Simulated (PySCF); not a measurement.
C3H9NSi2: NMR shielding calculation

- system: C3H9NSi2, SMILES C[SiH2]C[SiH2]C#N
- method: GIAO PBE0/pcSseg-1 NMR shielding, non-relativistic, gas phase (PySCF 2.14.0)

The geometry comes from this level: GFN2-xTB. Figures and captions count atoms from 1; the log counts them from 0 in places.

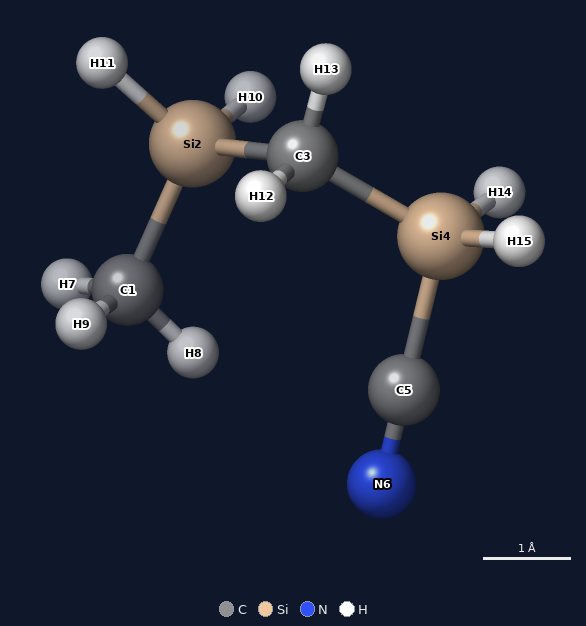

*The input geometry (ball-and-stick view, seen at a tilt; atoms are numbered from 1 in the order of the input).*

Bond lengths as drawn: C–H 1.09 Å, C–N 1.15 Å, C–Si 1.87 to 1.91 Å and H–Si 1.47 Å.

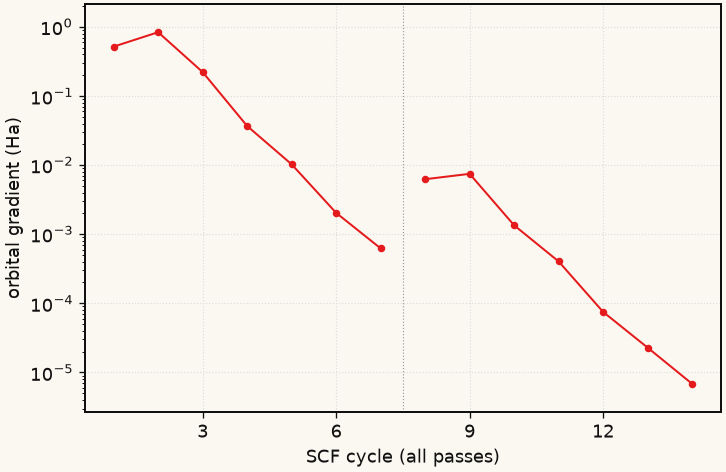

*Convergence of the self-consistent field: orbital gradient against the SCF cycle. The dotted line marks the change from a coarse to the final integration grid.*

The first 7 cycles use a coarse grid, the final grid takes over at cycle 8, and the field converges after 14 cycles in all.

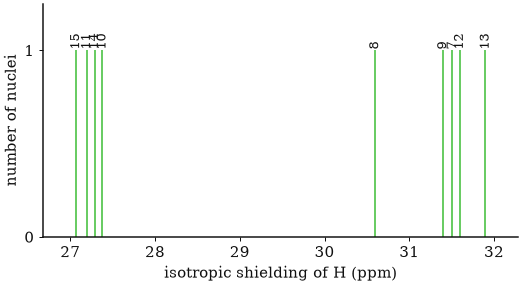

*Isotropic shieldings of the hydrogen nuclei in this fixed geometry, labelled by atom number; shielding grows to the right, so chemical shift grows to the left.*

The least shielded is H15 (27.1 ppm), the most shielded H13 (31.9 ppm).

These pictures come from the run below.

Input:
```
{"job": {"kind": "nmr", "xc": "PBE0", "basis": "pcSseg-1", "pop": false}, "charge": 0, "multiplicity": 1}
C      1.909803     0.665358    -0.406531
Si     1.051167    -1.005726    -0.638703
C     -0.576698    -1.060382     0.363472
Si    -1.988785     0.052359    -0.235205
C     -1.442093     1.832857    -0.070618
N     -1.112085     2.925557     0.030008
H      2.820501     0.718071    -0.995543
H      1.272258     1.490852    -0.709999
H      2.182672     0.830832     0.632146
H      0.745630    -1.236365    -2.057422
H      1.919669    -2.090652    -0.156473
H     -0.355137    -0.823968     1.405499
H     -0.941794    -2.088086     0.361473
H     -2.301076    -0.143104    -1.653257
H     -3.188447    -0.059613     0.603586
```

The first line tells a small driver script what to run in PySCF; the rest is the geometry in Å.

Launched with:
```bash
OMP_NUM_THREADS=1 python <driver script> task.json out
```

Log:
```
coarse grid: 13152 points
cycle   1  E = -752.8799141800  dE =  2.301e-01  |g| = 5.188e-01  |ddm| = 3.412e+00
cycle   2  E = -752.7797132522  dE =  1.002e-01  |g| = 8.383e-01  |ddm| = 9.425e-01
cycle   3  E = -752.9375653398  dE = -1.579e-01  |g| = 2.219e-01  |ddm| = 5.992e-01
cycle   4  E = -752.9480243577  dE = -1.046e-02  |g| = 3.680e-02  |ddm| = 1.415e-01
cycle   5  E = -752.9483345104  dE = -3.102e-04  |g| = 1.027e-02  |ddm| = 3.950e-02
cycle   6  E = -752.9483624122  dE = -2.790e-05  |g| = 2.037e-03  |ddm| = 1.141e-02
cycle   7  E = -752.9483634280  dE = -1.016e-06  |g| = 6.239e-04  |ddm| = 2.265e-03
final grid: 116816 points
cycle   8  E = -752.9814439018  dE = -2.154e-05  |g| = 6.250e-03  |ddm| = 1.905e-02
cycle   9  E = -752.9814395709  dE =  4.331e-06  |g| = 7.477e-03  |ddm| = 1.057e-02
cycle  10  E = -752.9814532957  dE = -1.372e-05  |g| = 1.346e-03  |ddm| = 5.943e-03
cycle  11  E = -752.9814536588  dE = -3.631e-07  |g| = 4.037e-04  |ddm| = 8.930e-04
cycle  12  E = -752.9814536933  dE = -3.450e-08  |g| = 7.509e-05  |ddm| = 2.985e-04
cycle  13  E = -752.9814536946  dE = -1.307e-09  |g| = 2.283e-05  |ddm| = 7.884e-05
cycle  14  E = -752.9814536947  dE = -1.260e-10  |g| = 6.836e-06  |ddm| = 2.654e-05
converged SCF energy = -752.9814536947

GIAO shielding tensors (ppm)
atom      isotropic    diamagn.    paramagn.     s11        s22        s33       span
  0 C      192.407     255.400     -62.992    188.684    190.427    198.111      9.427
  1 Si     390.438     881.139    -490.701    354.640    389.970    426.705     72.065
  2 C      195.683     259.347     -63.664    188.450    191.757    206.841     18.390
  3 Si     418.096     879.555    -461.459    387.112    399.920    467.255     80.143
  4 C       60.433     264.102    -203.669    -57.730    -48.227    287.256    344.986
  5 N      -98.732     337.976    -436.708   -295.769   -292.759    292.332    588.101
  6 H       31.508      29.780       1.728     26.820     27.818     39.886     13.066
  7 H       30.595      34.493      -3.898     24.794     29.147     37.844     13.049
  8 H       31.396      32.683      -1.287     27.378     28.680     38.131     10.753
  9 H       27.377      30.102      -2.725     24.157     25.678     32.296      8.140
 10 H       27.192      29.527      -2.334     23.269     25.364     32.944      9.675
 11 H       31.593      33.792      -2.199     27.395     28.745     38.639     11.244
 12 H       31.898      31.068       0.830     26.241     28.804     40.649     14.408
 13 H       27.286      28.314      -1.028     24.431     25.111     32.316      7.886
 14 H       27.065      27.250      -0.184     23.310     24.997     32.889      9.579
```

Results in brief:

| quantity | value |
| --- | --- |
| outcome | converged |
| total energy | −752.981454 hartree |
| HOMO | −9.00 eV |
| LUMO | −0.44 eV |
| dipole moment | 3.44 D |
| isotropic shielding, C | 60.4 to 195.7 ppm |
| isotropic shielding, Si | 390.4 to 418.1 ppm |
| isotropic shielding, N | −98.7 ppm |
| isotropic shielding, H | 27.1 to 31.9 ppm |
| hardware | 1 CPU thread, shared host |
| wall time | 25 s |
| peak memory | 0.77 GiB |

Notes:

Settings noted for this run: PBE0/pcSseg-1.

Hardware: one thread of Arm Neoverse N1. The machine was shared with other jobs.
